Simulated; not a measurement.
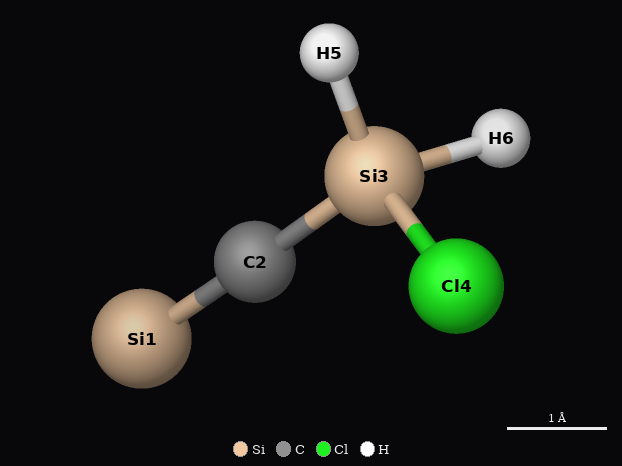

The view is orthographic, and the bar gives the scale. The species has charge −1 and is a spin singlet. Computed geometry: PBE-D4/def2-SVPD optimisation. No frequency run is at hand to confirm it as a minimum.

Write Cartesian coordinates in Å in the frame of the picture: x to the right, y up, z towards the viewer, origin at the mean of the atomic positions.

```xyz
6
CH2ClSi2
Si  -2.05  -1.32  -1.70
C   -0.89  -0.54  -0.77
Si   0.32   0.33   0.19
Cl   1.15  -0.78   1.89
H   -0.14   1.59   0.91
H    1.61   0.72  -0.52
```

Timing: a run of the calculation behind this (6 atoms in its input) took 19 s (wall time) on 2 threads of Arm Neoverse V2. The host was shared with other jobs. The program was a development build.
